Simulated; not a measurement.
CH₂O₂···HF

Input

```
crystal:
  periodic: [false, false, false]
  atoms:
    - {symbol: H, position_ang: [0.006115, -0.986560, -0.629490]}
    - {symbol: O, position_ang: [0.626335, -0.303806, -0.968645]}
    - {symbol: C, position_ang: [0.545718, 0.756556, -0.200182]}
    - {symbol: H, position_ang: [1.220447, 1.552014, -0.535842]}
    - {symbol: O, position_ang: [-0.174263, 0.874531, 0.767450]}
    - {symbol: H, position_ang: [-0.992796, -0.500711, 0.916208]}
    - {symbol: F, position_ang: [-1.231455, -1.392123, 0.650502]}
basis:
  gaussian: {orbitals: def2-TZVPP}
hamiltonian: {xc: pbe0, dispersion: d4}
output: {orbitals: {seedname: orbitals}}
```

Launched as:

```sh
dft run in.yaml --threads 2 --pin off --events-out ev --progress --plain --max-ram 4352MiB
```

The reactant side of a reaction path; geometry: PBE0-D4/def2-TZVP.

These are results of RKS PBE0-D4/def2-TZVPP, not measurements.

What can the converged electron density and electron localisation function tell about the bonding?

O5···H6 (1.61 Å): the density falls to about 0.4 e/Å³ on the way; the ELF dips to about 0.25 between them: a closed-shell contact with the geometry of a hydrogen bond.
C–O (1.21 Å): ρ is about 3.4 e/Å³ halfway; the ELF peaks at about 0.85 between the atoms; a multiple bond.
F–H (0.96 Å): ρ is about 4.4 e/Å³ halfway; the ELF climbs to about 1 towards the hydrogen, as it does in any bond to H; an ordinary covalent bond to hydrogen.
C–O (1.31 Å): the density is about 2.7 e/Å³ at the midpoint; the ELF peaks at about 0.90 between the atoms: a shared but strongly polarised pair.

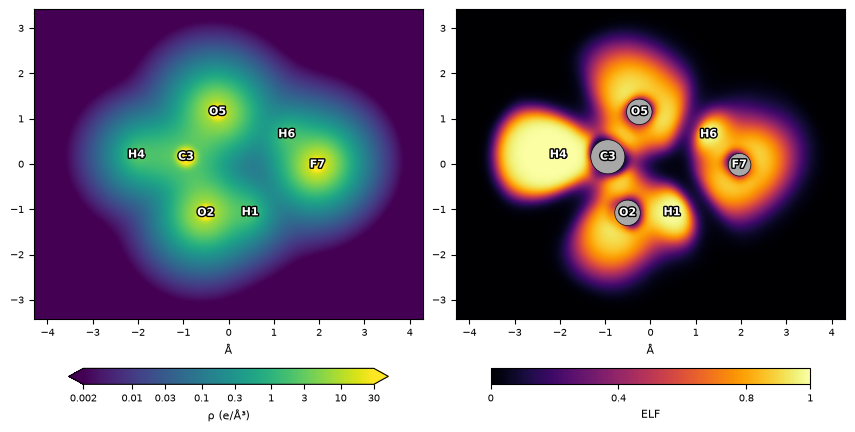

Computed electron density and electron localisation function on the molecular plane, in this order. Grey discs cover the atomic cores in the ELF map. 

Cost: the PBE0-D4/def2-TZVPP run behind this (7 atoms in its input) took 2 s of wall time on 2 threads of Arm Neoverse V1. The host was shared, and the program was a development build.
